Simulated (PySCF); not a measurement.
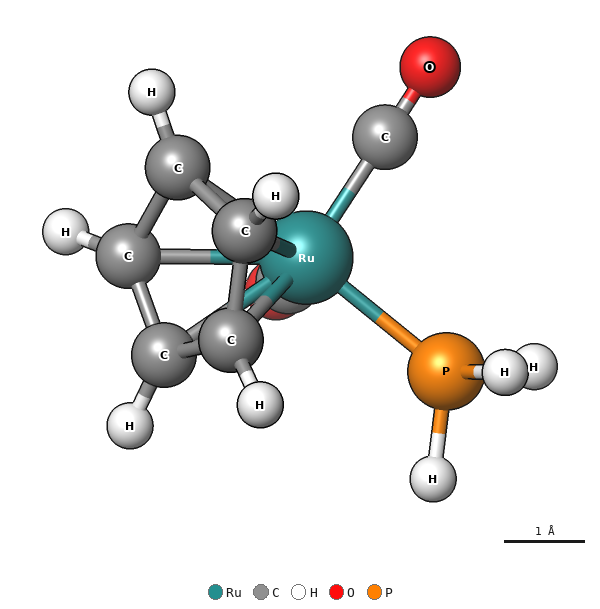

Fig. 1: The structure as given in the input (ball-and-stick view, seen at a tilt). Sticks mark near contacts. Bond lengths as drawn: C–C 1.40 to 1.56 Å, C–H 1.01 to 1.12 Å, C–O 1.07 to 1.10 Å, C–Ru 1.85 to 2.27 Å, H–P 1.37 to 1.40 Å and P–Ru 2.29 Å.

Run report: C7H8O2PRu (charge +1), geometry relaxation

System: C7H8O2PRu, charge +1.
Method: PBE0-D3(BJ)/def2-SVP geometry optimisation, gas phase (PySCF 2.14.0).

It belongs to a series of runs on one base structure; here: one ligand: CO to PH3.

## The input
```
{"job": {"xc": "PBE0", "basis": "def2-SVP", "d3": "d3bj", "grid": 1, "maxiter": 30, "shake": 0.03, "kind": "geom"}, "charge": 1, "multiplicity": 1}
Ru     0.217500     0.188440    -0.419250
C     -1.102790     0.421000     1.408910
C     -0.119730     1.414740     1.449190
C      1.295510     0.761010     1.478590
C      0.942260    -0.670860     1.414230
C     -0.467640    -0.825790     1.428970
H     -2.110910     0.610680     1.580470
H     -0.162660     2.498600     1.619350
H      2.149640     1.239900     1.725070
H      1.680670    -1.427860     1.660940
H     -0.992170    -1.798490     1.580740
C      1.752830     0.308480    -1.436680
O      2.645990     0.381920    -2.021250
C     -0.647700     1.648480    -1.452660
O     -1.071150     2.492960    -2.006670
P     -0.801200    -1.405700    -1.702830
H     -2.140510    -1.686340    -1.580810
H     -0.353590    -2.718070    -1.542990
H     -0.777090    -1.439640    -3.098730
```

The first line tells a small driver script what to run in PySCF; the rest is the geometry in Å.

Hardware: 1 CPU thread, shared host.

Run as:
```bash
OMP_NUM_THREADS=1 python <driver script> task.json out
```

## Log
```
step   0  E = -857.06047920  max force = 0.174416
step   1  E = -857.11159569  max force = 0.034478
step   2  E = -857.11751414  max force = 0.010510
step   3  E = -857.11984161  max force = 0.011788
step   4  E = -857.12030859  max force = 0.007120
step   5  E = -857.12047643  max force = 0.001025
step   6  E = -857.12051603  max force = 0.001650
step   7  E = -857.12054921  max force = 0.002217
step   8  E = -857.12056142  max force = 0.001101
step   9  E = -857.12055323  max force = 0.001026
step  10  E = -857.12054246  max force = 0.002239
step  11  E = -857.12055054  max force = 0.001860
step  12  E = -857.12055724  max force = 0.001497
step  13  E = -857.12056357  max force = 0.001294
step  14  E = -857.12056711  max force = 0.000840
step  15  E = -857.12056931  max force = 0.000440
optimisation converged
```

## Trajectory as extended XYZ (Å, eV, eV/Å), 6 of the 16 frames kept, from step=0 to step=15
```
19
Properties=species:S:1:pos:R:3:forces:R:3 step=0 energy=-23321.80354
Ru    0.2175    0.1884   -0.4193   -2.5046   2.8312   0.2937
C    -1.1028    0.4210    1.4089    1.3399   0.0784   0.2239
C    -0.1197    1.4147    1.4492    4.9430   0.0169   0.4535
C     1.2955    0.7610    1.4786   -8.3873  -2.2849  -0.9635
C     0.9423   -0.6709    1.4142    1.6832   1.1249   1.3074
C    -0.4676   -0.8258    1.4290   -0.0796  -1.8589   0.4227
H    -2.1109    0.6107    1.5805   -2.1517   0.2150  -0.1392
H    -0.1627    2.4986    1.6194   -0.5695  -0.1950  -0.4492
H     2.1496    1.2399    1.7251    3.2995   1.6252   0.3894
H     1.6807   -1.4279    1.6609   -0.0399  -0.4262  -0.3819
H    -0.9922   -1.7985    1.5807    0.4021   0.6401  -0.4335
C     1.7528    0.3085   -1.4367   -7.8661  -1.1826   4.8405
O     2.6460    0.3819   -2.0213    8.9688   0.8582  -5.7233
C    -0.6477    1.6485   -1.4527    3.0033  -5.1303   2.8943
O    -1.0712    2.4930   -2.0067   -2.2627   4.1640  -2.5766
P    -0.8012   -1.4057   -1.7028    0.8751  -0.4774  -0.2113
H    -2.1405   -1.6863   -1.5808   -1.1073   0.0921   0.3551
H    -0.3536   -2.7181   -1.5430    0.2725  -0.4793   0.2165
H    -0.7771   -1.4396   -3.0987    0.1813   0.3885  -0.5184
19
Properties=species:S:1:pos:R:3:forces:R:3 step=3 energy=-23323.41887
Ru    0.1626    0.2323   -0.3758   -0.0775   0.0220  -0.0751
C    -1.0901    0.4190    1.4554    0.1165  -0.0549   0.1371
C    -0.0504    1.4121    1.4895   -0.0128  -0.0843   0.0449
C     1.2021    0.7419    1.5144    0.1865   0.1549   0.2022
C     0.9607   -0.6719    1.5125   -0.1645  -0.0015   0.0974
C    -0.4529   -0.8598    1.4929    0.0274   0.1173  -0.0109
H    -2.1647    0.6048    1.4891    0.0671  -0.0046  -0.0505
H    -0.1800    2.4942    1.5203   -0.0722  -0.0170  -0.0358
H     2.1776    1.2326    1.5947   -0.1341  -0.1109  -0.1087
H     1.7118   -1.4535    1.6157    0.0142  -0.0137  -0.1086
H    -0.9637   -1.8231    1.5200   -0.0101  -0.0060  -0.0243
C     1.7282    0.2989   -1.4355    0.6062   0.0314  -0.3828
O     2.6989    0.3816   -2.0328   -0.5853  -0.0737   0.3636
C    -0.6588    1.5804   -1.4062   -0.2777   0.4505  -0.2796
O    -1.1735    2.4401   -1.9535    0.2565  -0.4274   0.2317
P    -0.7854   -1.4174   -1.7092    0.0626   0.0784   0.0586
H    -2.1729   -1.6309   -1.5243    0.0119  -0.0269  -0.0319
H    -0.2885   -2.7352   -1.5704   -0.0022  -0.0056  -0.0136
H    -0.7237   -1.2528   -3.1123   -0.0123  -0.0279  -0.0137
19
Properties=species:S:1:pos:R:3:forces:R:3 step=6 energy=-23323.43723
Ru    0.1475    0.2512   -0.3640   -0.0394   0.0551   0.0228
C    -1.0887    0.4061    1.4901   -0.0227  -0.0062  -0.0044
C    -0.0565    1.4023    1.5298   -0.0054  -0.0032  -0.0112
C     1.1992    0.7388    1.5380   -0.0141  -0.0416  -0.0310
C     0.9567   -0.6765    1.5051    0.0203  -0.0069  -0.0084
C    -0.4538   -0.8692    1.4922    0.0017  -0.0045  -0.0174
H    -2.1614    0.5916    1.5144   -0.0107   0.0008   0.0066
H    -0.2119    2.4808    1.5605    0.0164  -0.0024   0.0163
H     2.1760    1.2188    1.5778    0.0211   0.0191   0.0139
H     1.7122   -1.4600    1.5443    0.0069   0.0040   0.0002
H    -0.9639   -1.8334    1.4917    0.0018   0.0033   0.0099
C     1.7128    0.3105   -1.4272   -0.0827   0.0051   0.0637
O     2.6792    0.3684   -2.0220    0.0848  -0.0035  -0.0524
C    -0.6800    1.5991   -1.3996    0.0432  -0.0713   0.0380
O    -1.1902    2.4433   -1.9639   -0.0381   0.0627  -0.0449
P    -0.7631   -1.3944   -1.7169    0.0073  -0.0171  -0.0041
H    -2.1441   -1.6596   -1.5524   -0.0002   0.0009   0.0019
H    -0.2311   -2.7006   -1.5933    0.0041   0.0022   0.0004
H    -0.7015   -1.2236   -3.1201    0.0058   0.0036  -0.0001
19
Properties=species:S:1:pos:R:3:forces:R:3 step=9 energy=-23323.43824
Ru    0.1290    0.2797   -0.3542    0.0202  -0.0287  -0.0227
C    -1.1028    0.3510    1.5117   -0.0021   0.0197  -0.0119
C    -0.0810    1.3573    1.5807    0.0131  -0.0120   0.0197
C     1.1824    0.7081    1.5559    0.0230   0.0283   0.0209
C     0.9573   -0.7069    1.4709   -0.0002  -0.0002  -0.0176
C    -0.4522   -0.9154    1.4594    0.0136   0.0048   0.0235
H    -2.1778    0.5232    1.5524    0.0087  -0.0086  -0.0002
H    -0.2403    2.4322    1.6645   -0.0217  -0.0026  -0.0143
H     2.1532    1.2023    1.6125   -0.0240  -0.0237   0.0000
H     1.7250   -1.4795    1.4702   -0.0091  -0.0116   0.0147
H    -0.9506   -1.8853    1.4327   -0.0038  -0.0010  -0.0143
C     1.7002    0.3794   -1.4024    0.0340   0.0020  -0.0355
O     2.6738    0.4380   -1.9878   -0.0415   0.0203   0.0299
C    -0.7129    1.6372   -1.3672   -0.0368   0.0528  -0.0313
O    -1.2275    2.4808   -1.9309    0.0284  -0.0488   0.0438
P    -0.7284   -1.3526   -1.7573    0.0014  -0.0013   0.0028
H    -2.0997   -1.6721   -1.6079    0.0029   0.0051  -0.0049
H    -0.1489   -2.6411   -1.6634   -0.0030   0.0018  -0.0016
H    -0.6618   -1.1429   -3.1549   -0.0033   0.0037  -0.0010
19
Properties=species:S:1:pos:R:3:forces:R:3 step=12 energy=-23323.43835
Ru    0.1268    0.2880   -0.3504    0.0474  -0.0770  -0.0172
C    -1.1081    0.3189    1.5132   -0.0052   0.0054  -0.0024
C    -0.0935    1.3299    1.6020    0.0284   0.0086   0.0216
C     1.1747    0.6896    1.5705   -0.0537  -0.0100   0.0116
C     0.9584   -0.7255    1.4601    0.0067   0.0189  -0.0083
C    -0.4494   -0.9418    1.4418   -0.0082  -0.0178   0.0155
H    -2.1840    0.4817    1.5552   -0.0111   0.0018  -0.0022
H    -0.2620    2.4021    1.7027   -0.0115  -0.0013  -0.0101
H     2.1407    1.1875    1.6409    0.0307   0.0073  -0.0057
H     1.7296   -1.4948    1.4519   -0.0056  -0.0028   0.0036
H    -0.9426   -1.9138    1.3972    0.0024   0.0006  -0.0132
C     1.6986    0.4196   -1.3932    0.0012   0.0356  -0.0004
O     2.6731    0.5052   -1.9729   -0.0016   0.0049  -0.0031
C    -0.7227    1.6544   -1.3448    0.0135  -0.0371   0.0449
O    -1.2414    2.5023   -1.8959   -0.0268   0.0436  -0.0252
P    -0.7121   -1.3312   -1.7794   -0.0020   0.0223   0.0001
H    -2.0810   -1.6628   -1.6379   -0.0043  -0.0005  -0.0052
H    -0.1229   -2.6161   -1.7029    0.0008  -0.0026  -0.0021
H    -0.6449   -1.0995   -3.1735   -0.0009   0.0001  -0.0022
19
Properties=species:S:1:pos:R:3:forces:R:3 step=15 energy=-23323.43868
Ru    0.1316    0.2826   -0.3504    0.0209  -0.0226   0.0105
C    -1.1073    0.3210    1.5103    0.0013  -0.0058  -0.0003
C    -0.0920    1.3320    1.5994   -0.0076  -0.0041  -0.0003
C     1.1754    0.6908    1.5726   -0.0005  -0.0007   0.0034
C     0.9590   -0.7244    1.4662   -0.0063  -0.0037  -0.0007
C    -0.4490   -0.9407    1.4453   -0.0032  -0.0002  -0.0020
H    -2.1836    0.4843    1.5473    0.0003   0.0028  -0.0003
H    -0.2632    2.4045    1.6919    0.0029  -0.0007   0.0000
H     2.1432    1.1874    1.6419   -0.0024  -0.0013  -0.0028
H     1.7289   -1.4948    1.4645    0.0006   0.0015  -0.0009
H    -0.9424   -1.9123    1.3987    0.0021  -0.0018  -0.0007
C     1.7007    0.4197   -1.3971    0.0028   0.0166  -0.0016
O     2.6711    0.5118   -1.9827   -0.0039   0.0055   0.0037
C    -0.7191    1.6489   -1.3422   -0.0150   0.0117  -0.0033
O    -1.2389    2.4982   -1.8915    0.0031  -0.0070   0.0108
P    -0.7140   -1.3338   -1.7776    0.0031   0.0087  -0.0143
H    -2.0854   -1.6569   -1.6386    0.0006   0.0008   0.0000
H    -0.1329   -2.6225   -1.7018   -0.0002   0.0000   0.0000
H    -0.6449   -1.1023   -3.1717    0.0013   0.0003  -0.0012
```

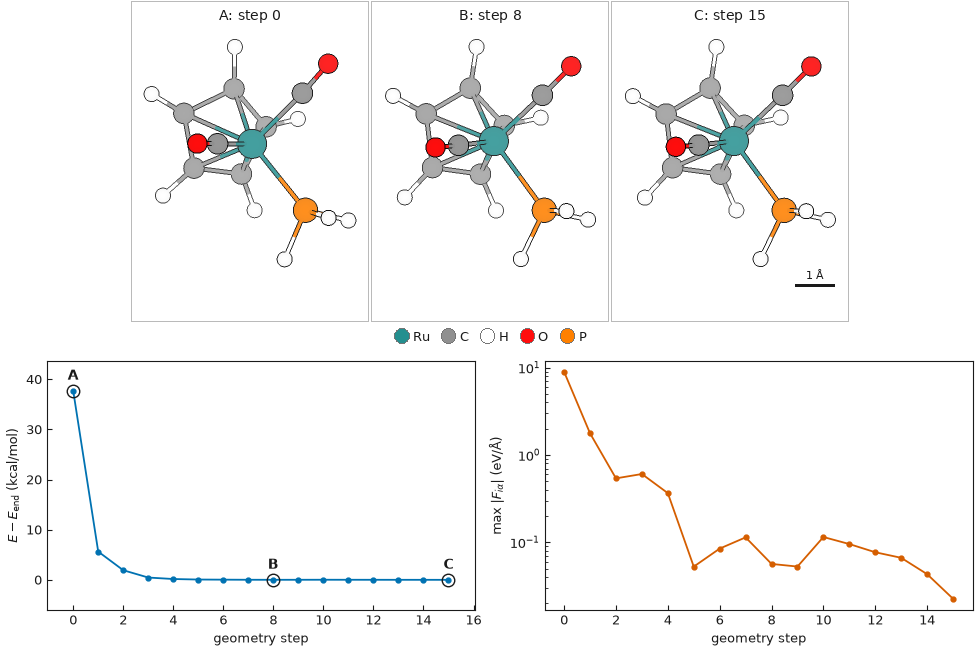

Fig. 2: Frames of the relaxation (ball-and-stick view, seen at a tilt) above the curves, on which the letters mark them (steps are counted from 0).

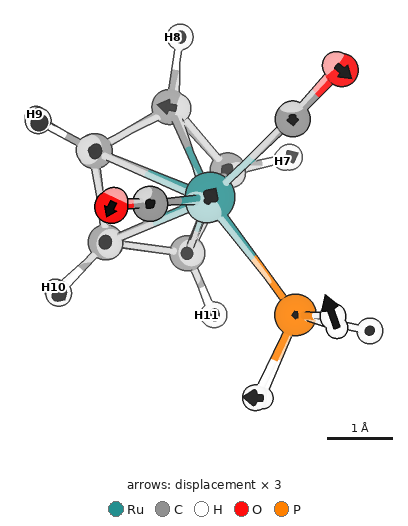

Fig. 3: Start (faint) and end (solid) with the displacements as black arrows, magnified 3 times (ball-and-stick view, seen at a tilt). The two geometries are laid on each other by the best rigid fit. The energy falls by 37.7 kcal/mol in 15 geometry steps. The largest force component goes from 9 to 0.023 eV/Å. The largest move after the best rigid fit is that of H19, 0.19 Å. Largest moves by element: H 0.19 Å, Ru 0.12 Å, O 0.11 Å, C 0.11 Å, P 0.03 Å. Among the contacts that change: C3–C4 1.559 → 1.421 Å, Ru1–C14 1.987 → 1.891 Å, Ru1–C5 2.151 → 2.236 Å, C4–H9 1.010 → 1.090 Å. Among the angles that change: Ru1–C4–H9 136.9° → 123.7°, Ru1–C2–H7 135.7° → 125.3°, C4–C3–H8 116.5° → 125.9°. (Atoms are counted from 1 in the order of the input.)

## Results in brief

- outcome: converged
- total energy: −857.120569 hartree
- point group: Cs
- wall time: 10 min
- peak memory: 1.4 GiB

The run takes a singlet; with an open-shell metal another spin state may lie lower.

Hardware used: one thread of Arm Neoverse V2. The machine was shared with other jobs.
